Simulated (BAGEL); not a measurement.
**doublet CH5BN: levels of theory compared**

We compute a comparison of 3 runs (UHF/STO-3G, ROHF/6-31G*, ROHF/aug-cc-pVDZ) of doublet CH5BN. 

The results are computed with BAGEL 1.2.2.

## (1) The structure to begin with

CH5BN: 8 atoms, total charge 0, spin state doublet. SMILES of the parent species: `[BH3-]N=C`. Geometry: relaxed at GFN2-xTB. That shape belongs to the parent species and isn't relaxed for this state.

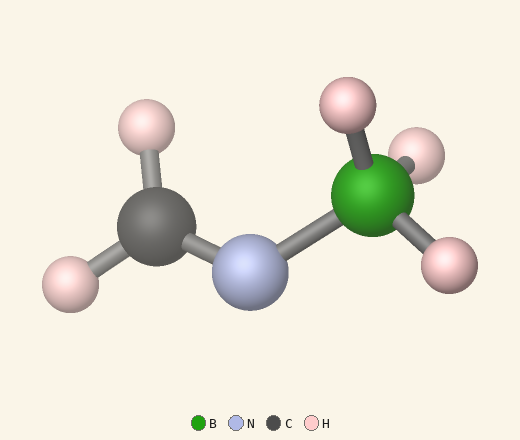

The structure, seen from a chosen angle (boron green, nitrogen light blue, carbon dark grey, hydrogen pink).

## (2) A single-point energy at UHF/STO-3G (density fitting with qzvpp-jkfit) (run 1)

File calc.json:

```json
{ "bagel" : [

{
  "title" : "molecule",
  "basis" : "sto-3g",
  "df_basis" : "qzvpp-jkfit",
  "angstrom" : true,
  "geometry" : [
    { "atom" : "B", "xyz" : [    0.165600,    1.032650,    0.317000 ] },
    { "atom" : "N", "xyz" : [    0.676790,   -0.343350,   -0.170270 ] },
    { "atom" : "C", "xyz" : [   -0.078150,   -1.293200,   -0.410600 ] },
    { "atom" : "H", "xyz" : [   -0.623460,    1.495860,   -0.501040 ] },
    { "atom" : "H", "xyz" : [    1.127090,    1.777360,    0.440280 ] },
    { "atom" : "H", "xyz" : [   -0.400090,    0.897810,    1.397340 ] },
    { "atom" : "H", "xyz" : [   -1.192360,   -1.302570,   -0.318090 ] },
    { "atom" : "H", "xyz" : [    0.324580,   -2.264550,   -0.754640 ] }
  ]
},
{ "title" : "uhf", "nopen" : 1 },
{ "title" : "print", "file" : "orbitals.molden", "orbitals" : true }

]}
```

The run is started by

```
BAGEL_NUM_THREADS=1 BAGEL calc.json > calc.out
```

Standard output:

```text
* using 1 threads per process

  ===============================================================
  ===============================================================

  *** Geometry ***

  { "atom" : "B", "xyz" : [      0.312939,      1.951426,      0.599043 ] },
  { "atom" : "N", "xyz" : [      1.278948,     -0.648837,     -0.321764 ] },
  { "atom" : "C", "xyz" : [     -0.147682,     -2.443794,     -0.775922 ] },
  { "atom" : "H", "xyz" : [     -1.178169,      2.826766,     -0.946828 ] },
  { "atom" : "H", "xyz" : [      2.129891,      3.358724,      0.832009 ] },
  { "atom" : "H", "xyz" : [     -0.756061,      1.696615,      2.640590 ] },
  { "atom" : "H", "xyz" : [     -2.253234,     -2.461501,     -0.601103 ] },
  { "atom" : "H", "xyz" : [      0.613367,     -4.279379,     -1.426063 ] },

  Number of auxiliary basis functions:      317

  Since a DF basis is specified, we compute 2- and 3-index integrals:
    o Being stored without compression. Storage requirement is 0.001 GB

  Number of basis functions:       20
  Number of electrons      :       23

    * METHOD: MOLECULE                             0.06

  *** Open-shell HF ***

  === Nuclear Repulsion ===
    63.9412384149

      * DIIS with orbital gradients will be used.

  === UHF iteration (sto-3g) ===
      0       -118.21887137          0.04333424           0.01
      1       -118.28817380          0.02041426           0.01
      2       -118.30062975          0.01147341           0.01
      3       -118.30497108          0.00309214           0.01
      4       -118.30742168          0.00084526           0.01
      5       -118.30915059          0.00040301           0.01
      6       -118.31102244          0.00026745           0.01
      7       -118.31207220          0.00025984           0.01
      8       -118.31348726          0.00025123           0.01
      9       -118.31565585          0.00022346           0.01
     10       -118.31636497          0.00014991           0.01
     11       -118.31570490          0.00019900           0.01
     12       -118.31641140          0.00004684           0.01
     13       -118.31641413          0.00002407           0.01
     14       -118.31641357          0.00000827           0.01
     15       -118.31641370          0.00000400           0.01
     16       -118.31641422          0.00000205           0.01
     17       -118.31641425          0.00000120           0.01
     18       -118.31641426          0.00000031           0.01
     19       -118.31641426          0.00000010           0.01
     20       -118.31641426          0.00000006           0.01
     21       -118.31641426          0.00000002           0.01
     22       -118.31641426          0.00000001           0.01
    * SCF iteration converged.

    * S^2 (UHF) is 1.0721

    * Permanent dipole moment:
           (    0.104585,     2.084694,     0.664183) a.u.

    * METHOD: UHF                                  0.18

    * METHOD: PRINT                                0.00

  ===============================================================
```

Run time: 0.36 s. Hardware: 1 thread of Arm Neoverse V1, shared host.

## (3) A single-point energy at ROHF/6-31G(d) (density fitting with qzvpp-jkfit, spherical functions) (run 2)

File calc.json:

```json
{ "bagel": [

{
  "title": "molecule",
  "basis": "6-31gs.json",
  "df_basis": "qzvpp-jkfit",
  "angstrom": "true",
  "geometry": [
    { "atom": "B", "xyz": [       0.165600,       1.032650,       0.317000 ] },
    { "atom": "N", "xyz": [       0.676790,      -0.343350,      -0.170270 ] },
    { "atom": "C", "xyz": [      -0.078150,      -1.293200,      -0.410600 ] },
    { "atom": "H", "xyz": [      -0.623460,       1.495860,      -0.501040 ] },
    { "atom": "H", "xyz": [       1.127090,       1.777360,       0.440280 ] },
    { "atom": "H", "xyz": [      -0.400090,       0.897810,       1.397340 ] },
    { "atom": "H", "xyz": [      -1.192360,      -1.302570,      -0.318090 ] },
    { "atom": "H", "xyz": [       0.324580,      -2.264550,      -0.754640 ] }
  ]
},

{ "title": "rohf", "nopen": 1 },

{ "title": "print", "file": "orbitals.molden", "orbitals": "true" }

]}
```

The basis set 6-31G* is read from a file made from the Basis Set Exchange's data (not shown).

The run is started by

```
BAGEL_NUM_THREADS=1 BAGEL calc.json > calc.out
```

Standard output:

```text
* using 1 threads per process

  ===============================================================
  ===============================================================

  *** Geometry ***

  { "atom" : "B", "xyz" : [      0.312939,      1.951426,      0.599043 ] },
  { "atom" : "N", "xyz" : [      1.278948,     -0.648837,     -0.321764 ] },
  { "atom" : "C", "xyz" : [     -0.147682,     -2.443794,     -0.775922 ] },
  { "atom" : "H", "xyz" : [     -1.178169,      2.826766,     -0.946828 ] },
  { "atom" : "H", "xyz" : [      2.129891,      3.358724,      0.832009 ] },
  { "atom" : "H", "xyz" : [     -0.756061,      1.696615,      2.640590 ] },
  { "atom" : "H", "xyz" : [     -2.253234,     -2.461501,     -0.601103 ] },
  { "atom" : "H", "xyz" : [      0.613367,     -4.279379,     -1.426063 ] },

  Number of auxiliary basis functions:      317

  Since a DF basis is specified, we compute 2- and 3-index integrals:
    o Being stored without compression. Storage requirement is 0.007 GB

  Number of basis functions:       52
  Number of electrons      :       23

    * METHOD: MOLECULE                             0.08

  *** Open-shell HF ***

  === Nuclear Repulsion ===
    63.9412384149

      * DIIS with orbital gradients will be used.

  === ROHF iteration (6-31gs.json) ===
      0       -119.63880913          0.04933529           0.02
      1       -119.72555670          0.03514203           0.02
      2       -119.75573687          0.02693733           0.02
      3       -119.78919929          0.00382229           0.02
      4       -119.79251054          0.00170639           0.02
      5       -119.79368909          0.00076466           0.02
      6       -119.79403567          0.00022070           0.02
      7       -119.79420981          0.00009310           0.02
      8       -119.79422490          0.00004110           0.02
      9       -119.79423173          0.00002349           0.02
[... 10 lines of this table left out ...]
     20       -119.79423432          0.00000004           0.02
     21       -119.79423431          0.00000002           0.02
     22       -119.79423431          0.00000001           0.02
     23       -119.79423431          0.00000001           0.02
    * SCF iteration converged.

    * S^2 (ROHF) is 0.7500

    * Permanent dipole moment:
           (    0.244706,     2.246298,     0.704502) a.u.

    * METHOD: ROHF                                 0.62

    * METHOD: PRINT                                0.01

  ===============================================================
```

Run time: 0.85 s. Hardware: 1 thread of Arm Neoverse V1, shared host.

## (4) The energy at ROHF/aug-cc-pVDZ (density fitting with qzvpp-jkfit) (run 3)

File input.json:

```json
{ "bagel" : [

{
  "title" : "molecule",
  "basis" : "aug-cc-pvdz.json",
  "df_basis" : "qzvpp-jkfit",
  "angstrom" : "true",
  "geometry" : [
    { "atom" : "B", "xyz" : [       0.165600,       1.032650,       0.317000 ] },
    { "atom" : "N", "xyz" : [       0.676790,      -0.343350,      -0.170270 ] },
    { "atom" : "C", "xyz" : [      -0.078150,      -1.293200,      -0.410600 ] },
    { "atom" : "H", "xyz" : [      -0.623460,       1.495860,      -0.501040 ] },
    { "atom" : "H", "xyz" : [       1.127090,       1.777360,       0.440280 ] },
    { "atom" : "H", "xyz" : [      -0.400090,       0.897810,       1.397340 ] },
    { "atom" : "H", "xyz" : [      -1.192360,      -1.302570,      -0.318090 ] },
    { "atom" : "H", "xyz" : [       0.324580,      -2.264550,      -0.754640 ] }
  ]
},

{ "title" : "rohf", "charge" : 0, "nopen" : 1 },

{ "title" : "print", "file" : "orbitals.molden", "orbitals" : "true" }

]}
```

The basis set aug-cc-pVDZ is read from a file made from the Basis Set Exchange's data (not shown).

The run is started by

```
BAGEL_NUM_THREADS=1 BAGEL input.json > input.out
```

Standard output:

```text
* using 1 threads per process

  ===============================================================
  ===============================================================

  *** Geometry ***

  { "atom" : "B", "xyz" : [      0.312939,      1.951426,      0.599043 ] },
  { "atom" : "N", "xyz" : [      1.278948,     -0.648837,     -0.321764 ] },
  { "atom" : "C", "xyz" : [     -0.147682,     -2.443794,     -0.775922 ] },
  { "atom" : "H", "xyz" : [     -1.178169,      2.826766,     -0.946828 ] },
  { "atom" : "H", "xyz" : [      2.129891,      3.358724,      0.832009 ] },
  { "atom" : "H", "xyz" : [     -0.756061,      1.696615,      2.640590 ] },
  { "atom" : "H", "xyz" : [     -2.253234,     -2.461501,     -0.601103 ] },
  { "atom" : "H", "xyz" : [      0.613367,     -4.279379,     -1.426063 ] },

  Number of auxiliary basis functions:      317

  Since a DF basis is specified, we compute 2- and 3-index integrals:
    o Being stored without compression. Storage requirement is 0.033 GB

  Number of basis functions:      114
  Number of electrons      :       23

    * METHOD: MOLECULE                             0.13

  *** Open-shell HF ***

  === Nuclear Repulsion ===
    63.9412384149

      * DIIS with orbital gradients will be used.

  === ROHF iteration (aug-cc-pvdz.json) ===
      0       -119.31073287          0.05770534           0.07
      1       -119.54561470          0.04833690           0.07
      2       -119.62760111          0.03474302           0.07
      3       -119.79985112          0.00510893           0.07
      4       -119.80651549          0.00188668           0.07
      5       -119.80855617          0.00093474           0.07
      6       -119.80926139          0.00026174           0.07
      7       -119.80967861          0.00013006           0.07
      8       -119.80970845          0.00005436           0.07
      9       -119.80972377          0.00002625           0.07
     10       -119.80973675          0.00001676           0.07
     11       -119.80973745          0.00000819           0.07
     12       -119.80973911          0.00000191           0.07
     13       -119.80973864          0.00000117           0.07
     14       -119.80973841          0.00000093           0.07
     15       -119.80973838          0.00000058           0.07
     16       -119.80973838          0.00000036           0.07
     17       -119.80973839          0.00000020           0.07
     18       -119.80973841          0.00000009           0.07
     19       -119.80973843          0.00000004           0.07
     20       -119.80973843          0.00000002           0.07
     21       -119.80973842          0.00000001           0.07
    * SCF iteration converged.

    * S^2 (ROHF) is 0.7500

    * Permanent dipole moment:
           (    0.256829,     2.187106,     0.683721) a.u.

    * METHOD: ROHF                                 1.67

    * METHOD: PRINT                                0.03

  ===============================================================
```

Wall time 2 s (1 thread of Arm Neoverse V1, shared host); peak memory 0.1 GiB.

## (5) Overview of the runs

| run | level | energy (Eh) | dipole moment (D) | ⟨S²⟩ | wall time |
| --- | --- | --- | --- | --- | --- |
| 1 | UHF/STO-3G (density fitting with qzvpp-jkfit) | -118.316414 | 5.57 | 1.072 | 0.36 s |
| 2 | ROHF/6-31G* (density fitting with qzvpp-jkfit, spherical functions) | -119.794234 | 6.02 | 0.750 | 0.85 s |
| 3 | ROHF/aug-cc-pVDZ (density fitting with qzvpp-jkfit) | -119.809738 | 5.86 | 0.750 | 2 s |

## (6) Results

| quantity | value |
| --- | --- |
| run 3: total energy | -119.80974 Eh |
| run 3: dipole moment | 5.86 D |
| run 3: ⟨S²⟩ | 0.750 |

**Reading.** The dipole moment (its size) runs from 5.57 D (UHF/STO-3G) to 6.02 D (ROHF/6-31G*). The two ends differ in method and basis. In run 1 the basis is minimal, so the values are rough. Spin contamination of the reference: run 1 ⟨S²⟩ = 1.07. All runs together took 3.2 s, the longest 2 s.
